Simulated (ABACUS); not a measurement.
CsLiCr2Te2S3: band-structure run (part 1 of 2)

- system: CsLiCr2Te2S3 (9 atoms in the cell)
- method: Kohn-Sham DFT of a periodic cell, r2SCAN, SG15 ONCV 1.2 PBE, spin-polarised (ABACUS 3.10.1)

The structure was built on a prototype by a generator; it need not be a known phase. It belongs to a series of runs on one base structure; here: bands on the converged density.

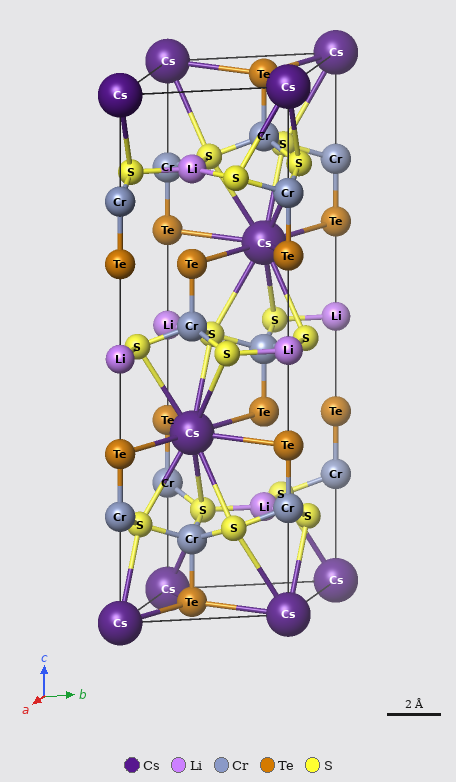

Fig. 1: The structure as given in the input (ball-and-stick view of the cell 3 times as large as that of the calculation, set on its symmetry axes, seen slightly off an axis).

### Input file
```
INPUT_PARAMETERS
suffix              CsLiCr2Te2S3
calculation         nscf
basis_type          lcao
pseudo_dir          ./
orbital_dir         ./
symmetry            -1
dft_functional      MGGA_X_R2SCAN+MGGA_C_R2SCAN
ecutwfc             100.0
pseudo_rcut         7
nspin               2
nbands              63
ks_solver           genelpa
smearing_method     fd
smearing_sigma      0.00367493
scf_thr             1e-07
scf_nmax            100
mixing_type         broyden
mixing_beta         0.4
mixing_tau          1
init_chg            file
out_band            1
```

### File STRU
```
ATOMIC_SPECIES
Cs 132.9055 Cs_ONCV_PBE-1.2.upf
Li 6.9400 Li_ONCV_PBE-1.2.upf
Cr 51.9961 Cr_ONCV_PBE-1.2.upf
Te 127.6000 Te_ONCV_PBE-1.2.upf
S 32.0600 S_ONCV_PBE-1.2.upf

NUMERICAL_ORBITAL
Cs_confined-atom_10au_3s2p2d.orb
Li_confined-atom_8au_3s1p.orb
Cr_confined-atom_7au_3s2p2d1f.orb
Te_confined-atom_8au_2s2p2d.orb
S_confined-atom_7au_2s2p1d.orb

LATTICE_CONSTANT
1.8897261246

LATTICE_VECTORS
3.3192900000 1.9163900000 6.8798200000
-3.3192900000 1.9163900000 6.8798200000
0.0000000000 -3.8327900000 6.8798200000

ATOMIC_POSITIONS
Direct

Cs
0.0
1
0.0000000000 0.0000000000 0.0000000000 1 1 1 mag 0

Li
0.0
1
0.5000000000 0.5000000000 0.5000000000 1 1 1 mag 0

Cr
0.0
2
0.7984800000 0.7984800000 0.7984800000 1 1 1 mag 3
0.2015200000 0.2015200000 0.2015200000 1 1 1 mag 3

Te
0.0
2
0.6799000000 0.6799000000 0.6799000000 1 1 1 mag 0
0.3201000000 0.3201000000 0.3201000000 1 1 1 mag 0

S
0.0
3
0.1362600000 0.8637400000 0.5000000000 1 1 1 mag 0
0.5000000000 0.1362600000 0.8637400000 1 1 1 mag 0
0.8637400000 0.5000000000 0.1362600000 1 1 1 mag 0
```

### File KPT
```
K_POINTS
13
Line
0.00000000 0.00000000 0.00000000 6 // G
0.50000000 0.00000000 0.00000000 6 // L
0.50000000 0.21839444 -0.21839444 1 // B1
0.78160556 0.50000000 0.21839444 6 // B
0.50000000 0.50000000 0.50000000 6 // Z
0.00000000 0.00000000 0.00000000 6 // G
0.35919722 0.00000000 -0.35919722 1 // X
0.64080278 0.35919722 0.00000000 6 // Q
0.50000000 0.50000000 0.00000000 6 // F
0.64080278 0.64080278 0.21839444 6 // P1
0.50000000 0.50000000 0.50000000 1 // Z
0.50000000 0.00000000 0.00000000 6 // L
0.78160556 0.35919722 0.35919722 1 // P
```

Machine: 4 threads of Intel Xeon @ 2.90GHz (Ice Lake), 192 GiB of memory available, shared host.

Command:
```bash
OMP_NUM_THREADS=1 mpirun -np 4 abacus > log
```

### Log
```
ABACUS v3.10.1

               Atomic-orbital Based Ab-initio Computation at UStc

 ------------------------------------------------------------------------------------

 READING GENERAL INFORMATION
                           global_out_dir = OUT.CsLiCr2Te2S3/
                           global_in_card = INPUT
                               pseudo_dir = ./
                              orbital_dir = ./
                                    DSIZE = 4
                                    GSIZE = 1

 READING UNITCELL INFORMATION
                                    ntype = 5
                  lattice constant (Bohr) = 1.88973
              lattice constant (Angstrom) = 1

 READING ATOM TYPE 1
                               atom label = Cs
                      L=0, number of zeta = 3
                      L=1, number of zeta = 2
                      L=2, number of zeta = 2
             number of atom for this type = 1
               magnetization of element 1 = 0

 READING ATOM TYPE 2
                               atom label = Li
                      L=0, number of zeta = 3
                      L=1, number of zeta = 1
             number of atom for this type = 1
               magnetization of element 2 = 0

 READING ATOM TYPE 3
                               atom label = Cr
                      L=0, number of zeta = 3
                      L=1, number of zeta = 2
                      L=2, number of zeta = 2
                      L=3, number of zeta = 1
             number of atom for this type = 2
               magnetization of element 3 = 3

 READING ATOM TYPE 4
                               atom label = Te
                      L=0, number of zeta = 2
                      L=1, number of zeta = 2
                      L=2, number of zeta = 2
             number of atom for this type = 2
               magnetization of element 4 = 0

 READING ATOM TYPE 5
                               atom label = S
                      L=0, number of zeta = 2
                      L=1, number of zeta = 2
                      L=2, number of zeta = 1
             number of atom for this type = 3
               magnetization of element 5 = 0

                        TOTAL ATOM NUMBER = 9
DIRECT COORDINATES
    atom                   x                   y                   z     mag                  vx                  vy                  vz
taud_Cs1            0.0000000000        0.0000000000        0.0000000000  0.0000        0.0000000000        0.0000000000        0.0000000000
taud_Li1            0.5000000000        0.5000000000        0.5000000000  0.0000        0.0000000000        0.0000000000        0.0000000000
taud_Cr1            0.7984800000        0.7984800000        0.7984800000  3.0000        0.0000000000        0.0000000000        0.0000000000
taud_Cr2            0.2015200000        0.2015200000        0.2015200000  3.0000        0.0000000000        0.0000000000        0.0000000000
taud_Te1            0.6799000000        0.6799000000        0.6799000000  0.0000        0.0000000000        0.0000000000        0.0000000000
taud_Te2            0.3201000000        0.3201000000        0.3201000000  0.0000        0.0000000000        0.0000000000        0.0000000000
taud_S1            0.1362600000        0.8637400000        0.5000000000  0.0000        0.0000000000        0.0000000000        0.0000000000
taud_S2            0.5000000000        0.1362600000        0.8637400000  0.0000        0.0000000000        0.0000000000        0.0000000000
taud_S3            0.8637400000        0.5000000000        0.1362600000  0.0000        0.0000000000        0.0000000000        0.0000000000

                          Volume (Bohr^3) = 1771.96
                             Volume (A^3) = 262.578

 Lattice vectors: (Cartesian coordinate: in unit of a_0)
             +3.31929            +1.91639            +6.87982
             -3.31929            +1.91639            +6.87982
                   +0            -3.83279            +6.87982
 Reciprocal vectors: (Cartesian coordinate: in unit of 2 pi/a_0)
            +0.150635          +0.0869689          +0.0484509
            -0.150635          +0.0869689          +0.0484509
                   +0           -0.173938          +0.0484508
 The esolver type has been set to : ksdft_lcao

                PAO radial cut off (Bohr) = 7

 Read in pseudopotential file is Cs_ONCV_PBE-1.2.upf
                     pseudopotential type = NC
          exchange-correlation functional = PBE
                 nonlocal core correction = 0
                        valence electrons = 9
                                     lmax = 2
                           number of zeta = 0
                     number of projectors = 6
                           L of projector = 0
                           L of projector = 0
                           L of projector = 1
                           L of projector = 1
                           L of projector = 2
                           L of projector = 2
 XC functional updated to : MGGA_X_R2SCAN+MGGA_C_R2SCAN
          exchange-correlation functional = MGGA_X_R2SCAN+MGGA_C_R2SCAN
                PAO radial cut off (Bohr) = 7

 Read in pseudopotential file is Li_ONCV_PBE-1.2.upf
                     pseudopotential type = NC
          exchange-correlation functional = PBE
                 nonlocal core correction = 0
                        valence electrons = 3
                                     lmax = 1
                           number of zeta = 0
                     number of projectors = 4
                           L of projector = 0
                           L of projector = 0
                           L of projector = 1
                           L of projector = 1
 XC functional updated to : MGGA_X_R2SCAN+MGGA_C_R2SCAN
          exchange-correlation functional = MGGA_X_R2SCAN+MGGA_C_R2SCAN
                PAO radial cut off (Bohr) = 7

 Read in pseudopotential file is Cr_ONCV_PBE-1.2.upf
                     pseudopotential type = NC
          exchange-correlation functional = PBE
                 nonlocal core correction = 0
                        valence electrons = 14
                                     lmax = 2
                           number of zeta = 0
                     number of projectors = 6
                           L of projector = 0
                           L of projector = 0
                           L of projector = 1
                           L of projector = 1
                           L of projector = 2
                           L of projector = 2
 XC functional updated to : MGGA_X_R2SCAN+MGGA_C_R2SCAN
          exchange-correlation functional = MGGA_X_R2SCAN+MGGA_C_R2SCAN
                PAO radial cut off (Bohr) = 7

 Read in pseudopotential file is Te_ONCV_PBE-1.2.upf
                     pseudopotential type = NC
          exchange-correlation functional = PBE
                 nonlocal core correction = 0
                        valence electrons = 16
                                     lmax = 2
                           number of zeta = 0
                     number of projectors = 6
                           L of projector = 0
                           L of projector = 0
                           L of projector = 1
                           L of projector = 1
                           L of projector = 2
                           L of projector = 2
 XC functional updated to : MGGA_X_R2SCAN+MGGA_C_R2SCAN
          exchange-correlation functional = MGGA_X_R2SCAN+MGGA_C_R2SCAN
                PAO radial cut off (Bohr) = 7

 Read in pseudopotential file is S_ONCV_PBE-1.2.upf
                     pseudopotential type = NC
          exchange-correlation functional = PBE
                 nonlocal core correction = 0
                        valence electrons = 6
                                     lmax = 1
                           number of zeta = 0
                     number of projectors = 4
                           L of projector = 0
                           L of projector = 0
                           L of projector = 1
                           L of projector = 1
 XC functional updated to : MGGA_X_R2SCAN+MGGA_C_R2SCAN
          exchange-correlation functional = MGGA_X_R2SCAN+MGGA_C_R2SCAN
     initial pseudo atomic orbital number = 0
 The readin total magnetization is 6

 SETUP THE ELECTRONS NUMBER
            electron number of element Cs = 9
      total electron number of element Cs = 9
            electron number of element Li = 3
      total electron number of element Li = 3
            electron number of element Cr = 14
      total electron number of element Cr = 28
            electron number of element Te = 16
      total electron number of element Te = 32
             electron number of element S = 6
       total electron number of element S = 18
            AUTOSET number of electrons:  = 90
                           occupied bands = 45
                                   NLOCAL = 152
                                   NBANDS = 63
                                   NBANDS = 63
                                   NLOCAL = 152

%%%%%%%%%%%%%%%%%%%%%%%%%%%%%%%%%%%%%%%%%%%%%%%%%%%%%%%%%%%%%%%%%%%%%%%%%%%%%%%%%%%%%%%%%%%%%%%%%%%%%%%%%%
 Warning: the number of valence electrons in pseudopotential > 1 for Cs: [Xe] 6s1
 Warning: the number of valence electrons in pseudopotential > 1 for Li: [He] 2s1
 Warning: the number of valence electrons in pseudopotential > 6 for Cr: [Ar] 3d5 4s1
 Warning: the number of valence electrons in pseudopotential > 6 for Te: [Kr] 4d10 5s2 5p4
 Pseudopotentials with additional electrons can yield (more) accurate outcomes, but may be less efficient.
 If you're confident that your chosen pseudopotential is appropriate, you can safely ignore this warning.
%%%%%%%%%%%%%%%%%%%%%%%%%%%%%%%%%%%%%%%%%%%%%%%%%%%%%%%%%%%%%%%%%%%%%%%%%%%%%%%%%%%%%%%%%%%%%%%%%%%%%%%%%%

 SETUP THE PLANE WAVE BASIS
 energy cutoff for charge/potential (unit:Ry) = 400
            fft grid for charge/potential = [ 96, 96, 96 ]
                        fft grid division = [ 4, 4, 4 ]
        big fft grid for charge/potential = [ 24, 24, 24 ]
                                     nbxx = 3456
                                     nrxx = 221184

 SETUP PLANE WAVES FOR CHARGE/POTENTIAL
                    number of plane waves = 239213
                         number of sticks = 5387

 PARALLEL PW FOR CHARGE/POTENTIAL
     PROC   COLUMNS(POT)             PW
        1           1347          59804
        2           1347          59803
        3           1347          59804
        4           1346          59802
 --------------- sum -------------------
        4           5387         239213
                            number of |g| = 40931
                                  max |g| = 36.1789
                                  min |g| = 0.0326019

----------- Double Check Mixing Parameters Begin ------------
mixing_type: broyden
mixing_beta: 0.4
mixing_gg0: 1
mixing_gg0_min: 0.1
mixing_beta_mag: 1.6
mixing_gg0_mag: 0
mixing_ndim: 8
----------- Double Check Mixing Parameters End ------------

 SETUP K-POINTS
                                    nspin = 2
                                   nkstot = 58
K-POINTS DIRECT COORDINATES
 KPOINTS    DIRECT_X    DIRECT_Y    DIRECT_Z  WEIGHT
       1  0.00000000  0.00000000  0.00000000  1.0000
       2  0.08333333  0.00000000  0.00000000  1.0000
       3  0.16666667  0.00000000  0.00000000  1.0000
       4  0.25000000  0.00000000  0.00000000  1.0000
       5  0.33333333  0.00000000  0.00000000  1.0000
       6  0.41666667  0.00000000  0.00000000  1.0000
       7  0.50000000  0.00000000  0.00000000  1.0000
       8  0.50000000  0.03639907 -0.03639907  1.0000
       9  0.50000000  0.07279815 -0.07279815  1.0000
      10  0.50000000  0.10919722 -0.10919722  1.0000
      11  0.50000000  0.14559629 -0.14559629  1.0000
      12  0.50000000  0.18199537 -0.18199537  1.0000
      13  0.50000000  0.21839444 -0.21839444  1.0000
      14  0.78160556  0.50000000  0.21839444  1.0000
      15  0.73467130  0.50000000  0.26532870  1.0000
      16  0.68773704  0.50000000  0.31226296  1.0000
      17  0.64080278  0.50000000  0.35919722  1.0000
      18  0.59386852  0.50000000  0.40613148  1.0000
      19  0.54693426  0.50000000  0.45306574  1.0000
      20  0.50000000  0.50000000  0.50000000  1.0000
      21  0.41666667  0.41666667  0.41666667  1.0000
      22  0.33333333  0.33333333  0.33333333  1.0000
      23  0.25000000  0.25000000  0.25000000  1.0000
      24  0.16666667  0.16666667  0.16666667  1.0000
      25  0.08333333  0.08333333  0.08333333  1.0000
      26  0.00000000  0.00000000  0.00000000  1.0000
      27  0.05986620  0.00000000 -0.05986620  1.0000
      28  0.11973241  0.00000000 -0.11973241  1.0000
      29  0.17959861  0.00000000 -0.17959861  1.0000
      30  0.23946481  0.00000000 -0.23946481  1.0000
[... 28 further k points ...]

           k-point number in this process = 58
       minimum distributed K point number = 58
                             nks(nspin=2) = 116
                          nkstot(nspin=2) = 116

[... K-POINTS CARTESIAN COORDINATES: 116 rows ...]

[... K-POINTS DIRECT COORDINATES: 116 rows ...]

 SETUP PLANE WAVES FOR WAVE FUNCTIONS
     energy cutoff for wavefunc (unit:Ry) = 100
              fft grid for wave functions = [ 96, 96, 96 ]
                    number of plane waves = 33451
                         number of sticks = 1453

 PARALLEL PW FOR WAVE FUNCTIONS
     PROC   COLUMNS(POT)             PW
        1            363           8362
        2            363           8362
        3            363           8364
        4            364           8363
 --------------- sum -------------------
        4           1453          33451

 SET NONLOCAL PSEUDOPOTENTIAL PROJECTORS
 SET NONLOCAL PSEUDOPOTENTIAL PROJECTORS
 SET NONLOCAL PSEUDOPOTENTIAL PROJECTORS
 SET NONLOCAL PSEUDOPOTENTIAL PROJECTORS
 SET NONLOCAL PSEUDOPOTENTIAL PROJECTORS
 max number of nonlocal projetors among all species is 6

 -------------------------------------------
 NONSELF-CONSISTENT
 -------------------------------------------

 SETUP SEARCHING RADIUS FOR PROGRAM TO SEARCH ADJACENT ATOMS
                  longest orb rcut (Bohr) = 10
   longest nonlocal projector rcut (Bohr) = 3.2
                     search radius (Bohr) = 26.4
              searching radius is (Bohr)) = 26.4
         searching radius unit is (Bohr)) = 1.89
                         PeriodicBoundary = 1
                        Radius(unit:lat0) = 14
                                   glayer = [ 4, 4, 4 ]
                             glayer_minus = [ 3, 3, 3 ]

Find the coordinate range of the input atom(unit:lat0).
                                  min_tau = [ -22.3, -25.1, -61.9 ]
                                  max_tau = [ 21.1, 25.1, 78.4 ]
                                BoxNumber = [ 7, 7, 7 ]

 SETUP EXTENDED REAL SPACE GRID FOR GRID INTEGRATION
                          real space grid = [ 96, 96, 96 ]
                 big cell numbers in grid = [ 24, 24, 24 ]
             meshcell numbers in big cell = [ 4, 4, 4 ]
                        extended fft grid = [ 23, 23, 23 ]
                dimension of extened grid = [ 71, 71, 71 ]
                            UnitCellTotal = 27
              Atom number in sub-FFT-grid = 9
    Local orbitals number in sub-FFT-grid = 152
                                ParaV.nnr = 83804
                                 init_chg = file
 try to read charge from file
 Read in the charge density: OUT.CsLiCr2Te2S3//CsLiCr2Te2S3-CHARGE-DENSITY.restart
 try to read kinetic energy density from file
 Read in the kinetic energy density: OUT.CsLiCr2Te2S3//CsLiCr2Te2S3-TAU-DENSITY.restart

 LCAO ALGORITHM --------------- ION=   1  ELEC=   1--------------------------------
[... levels at 116 k points of this process ...]

          total magnetism (Bohr mag/cell) = 4.00435
       absolute magnetism (Bohr mag/cell) = 8.44071
                        nelec for spin up = 47.0022
                      nelec for spin down = 42.9978

 Density error is 0.00000000000
----------------------------------------------------------
     Energy           Rydberg                 eV
```

Cost: the ABACUS run behind this (9 atoms in its input, one SCF iteration) took 12 s on 4 MPI ranks of Intel Xeon Platinum 8375C (Ice Lake). The machine was shared with other jobs, which can slow a run.
